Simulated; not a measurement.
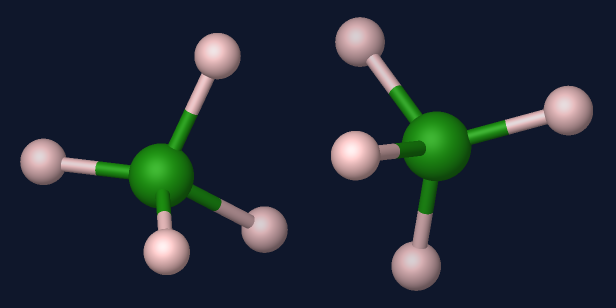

The picture comes from a calculation with the program.

The same structure drawn twice, from different directions. Colours: boron green, hydrogen pink.

Charge −1, singlet. Geometry: atoms displaced at random (about 0.05 Å) from a stationary point of GFN2-xTB.

### What is the molecular formula?

BH₄⁻, 5 atoms: 1 boron and 4 hydrogen.

### How many bonds of each kind are drawn?

4 B–H.

### Name some functional groups or characteristic bonds that it holds.

Among them: B–H bond.

### Write the SMILES.

[BH4-]

Time and hardware: the CCSD(T)/def2-TZVPPD run behind this (5 atoms in its input) took 5.5 s of wall time on 4 threads (processor not recorded). The program was a development build.
